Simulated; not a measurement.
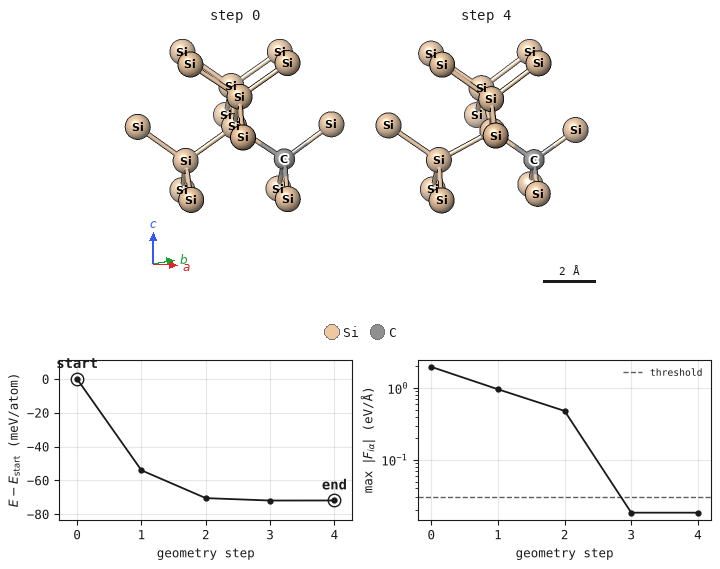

First and last geometry of a relaxation of solid Si₆₂C₂ (a generated structure, set up in P1), with the history of the run. The picture is a ball-and-stick view of the atoms within 4.2 Å of the atom that moves most (axes of the cell of the calculation (origin shifted)), seen from a free direction.

These are results of an electronic-structure code, DFT, PBEsol, PAW, plane waves, not measurements. (plane-wave cutoff 420 eV; k-point mesh 1 × 1 × 1; mesh shifted by (0.5, 0.5, 0.5); no spin polarisation; cell relaxed at fixed shape; force threshold 0.03 eV/Å; at most 80 steps)

Q: Read the history and describe the run.

A: It converged. The atom that moves furthest relative to the cell is a Si atom (0.35 Å along [1 1 −1]). By element the largest moves are Si 0.35 Å, C 0.05 Å. Cell: a = b = c 10.753 → 10.742 Å (−0.1 %). Volume −0.3 %. Among the contacts that change: C–Si 2.376 → 1.998 Å, C–Si 2.342 → 1.998 Å, C–Si 2.331 → 1.988 Å, C–Si 2.285 → 1.998 Å. Among the angles between lasting bonds that change: Si–Si–Si 112.0° → 102.5°, Si–Si–Si 109.9° → 101.0°, Si–Si–Si 108.3° → 116.9°. The space group (tolerance 0.01 Å) goes from P1 (No. 1) to R-3m (No. 166). The energy falls by 71.9 meV per atom in 4 geometry steps. The largest force component goes from 2 to 0.018 eV/Å. The pressure goes from 1.20 to 0.00 GPa. Cost: 73 s on 7 threads of Arm Neoverse-V2, peak memory 1.9 GiB.
